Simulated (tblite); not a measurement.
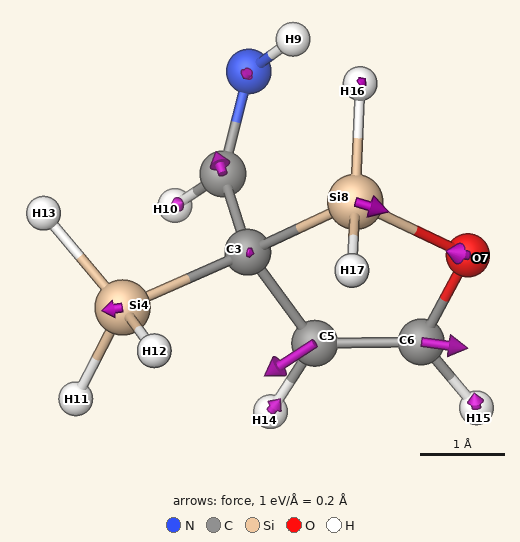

Starting geometry of C₄H₉NOSi₂ with the computed forces as purple arrows. The picture is a ball-and-stick view, seen face on.

Method: GFN2-xTB geometry optimisation, gas phase (tblite 0.8.0). 

**Is this structure relaxed? If not, where do the atoms go?**

It isn't relaxed: the largest force vector, on a C atom, is 3.88 eV/Å. The final displacements have little in common with the starting forces (cosine between the two patterns 0.12). An H atom moves most after the best rigid fit: 1.21 Å. By element the largest moves are H 1.21 Å, O 0.79 Å, N 0.75 Å, C 0.41 Å, Si 0.25 Å. Among the contacts that change: O–Si 1.768 → 1.646 Å, C–Si 1.853 → 1.924 Å, C–H 1.119 → 1.076 Å, C–C 1.284 → 1.323 Å. Among the angles between lasting bonds that change: C–O–Si 104.0° → 112.5°, C–C–Si 114.3° → 106.3°, C–C–C 106.3° → 114.1°. Among other motions, torsion angles change about C–Si by about 40°, O–Si by about 35°, C–C by about 35°. After 103 geometry steps the energy has fallen by 78.7 kJ/mol.

Time and hardware: the GFN2-xTB geometry optimisation behind this (17 atoms in its input) took 0.88 s of wall time on one thread of Arm Neoverse V1, with a peak memory of 0.18 GiB. The host was shared with other jobs.
